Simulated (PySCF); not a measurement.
C₂H₅F₃P₂Si (SMILES FC(F)(F)/P=P/C[SiH3])

The calculation's input:

```
{"job": {"kind": "nmr", "xc": "PBE0", "basis": "pcSseg-1"}, "charge": 0, "multiplicity": 1}
F      3.848021    -1.130661     0.696093
C      3.013582    -0.223003     0.180343
F      3.466195     0.094226    -1.036090
F      3.101034     0.871826     0.936303
P      1.276242    -0.991887     0.026198
P      0.215511     0.477598     0.937230
C     -1.496908    -0.193127     0.729273
Si    -2.291968     0.427161    -0.881365
H     -2.100472     0.178046     1.574453
H     -1.537954    -1.294712     0.735887
H     -2.123448     1.907243    -0.989714
H     -3.748319     0.092375    -0.881872
H     -1.616031    -0.232271    -2.036690
```

Launched as:

```sh
OMP_NUM_THREADS=1 python probes_run.py task.json out
```

Geometry: PBE0-D3(BJ)/def2-SVP.

The calculation used PySCF, PBE0/pcSseg-1, SCF density, gas phase, non-relativistic.

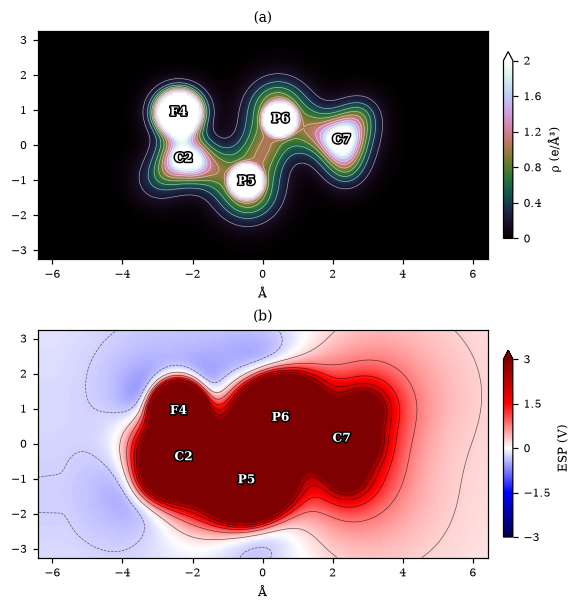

Figure 1. (a) total electron density; (b) electrostatic potential on the plane of atoms P5, P6 and C7.

Read the bonding off the picture.

Atoms in the plane: C, F and P. C–F (1.33 Å): the density is about 2.4 e/Å³ at the midpoint. C–P (1.85 Å): the density is about 1.1 e/Å³ at the midpoint. P–P (2.03 Å): the density is about 1 e/Å³ at the midpoint. C–P (1.91 Å): ρ at the midpoint is about 1.1 e/Å³. In this plane, outside the dense part of the molecule, the potential is most negative (−0.6 V) near F4.

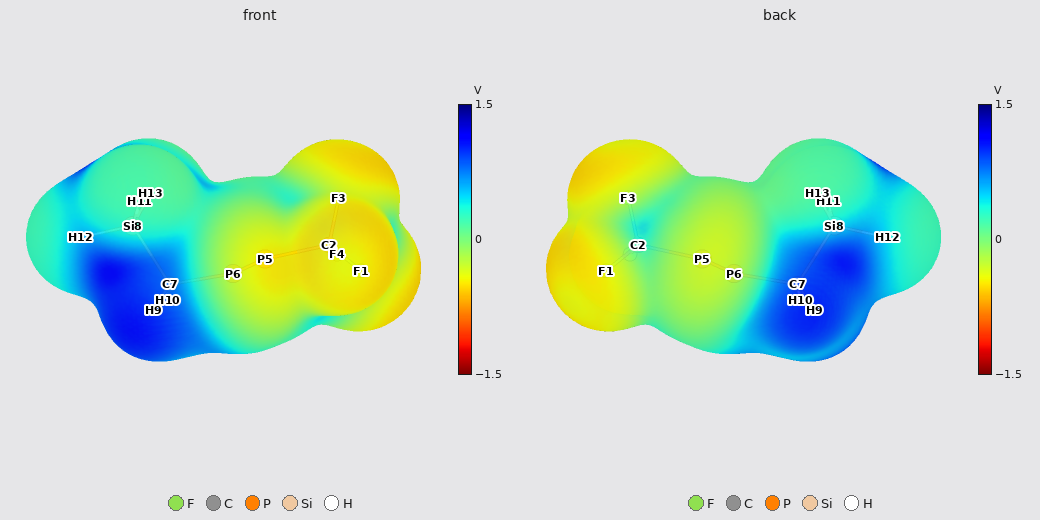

Figure 2. The molecular electrostatic potential painted on the density surface at 0.001 e/bohr³, seen from the front and from behind; red is negative and blue positive.

Where is the surface potential most negative and most positive?

The most negative region (about −0.5 V) lies over F1, F3 and F4, the most positive (about +1.1 V) over Si8 and H9.

What dipole moment does the calculation give?

Its dipole moment is 3.18 D.

The PBE0/pcSseg-1 NMR shielding run behind this (13 atoms in its input) took 44 s on one thread of Intel Xeon Platinum 8488C, with a peak memory of 0.86 GiB. The host was shared, so the time is rough.
